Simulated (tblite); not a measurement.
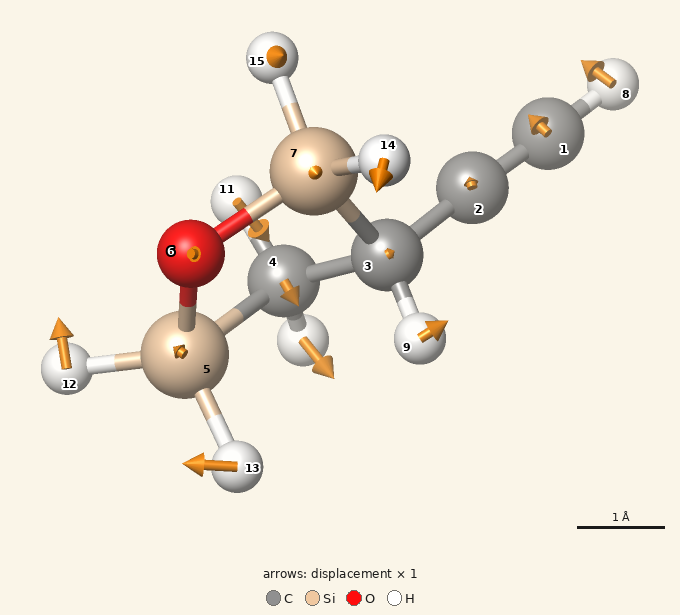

A relaxation of C4H8OSi2. The starting structure is drawn; orange arrows show the displacements, at their true length. The two geometries are superimposed by the best rigid fit.

Style: ball-and-stick. Shown from a free direction.

Method: GFN2-xTB geometry optimisation, gas phase in tblite 0.8.0. 

> What happened in the run?

The largest move after the best rigid fit is that of an H atom, 0.72 Å. Largest moves by element: H 0.72 Å, C 0.35 Å, Si 0.17 Å, O 0.17 Å. Some distances before and after: O–Si 1.728 → 1.636 Å, C–Si 1.867 → 1.926 Å, C–C 1.514 → 1.545 Å, H–Si 1.490 → 1.460 Å. Bond angles that change, for instance: Si–O–Si 106.1° → 120.6°, H–C–H 113.6° → 106.3°, C–C–Si 100.1° → 107.1°. Among other motions, torsion angles change about C–Si by about 25°, C–C by about 25°, C–Si by about 20°. Over 81 geometry steps the energy falls by 0.696 eV.

The GFN2-xTB geometry optimisation behind this (15 atoms in its input) needed 0.98 s of wall time on one thread of Arm Neoverse N1, with a peak memory of 0.18 GiB. The host was shared with other jobs.
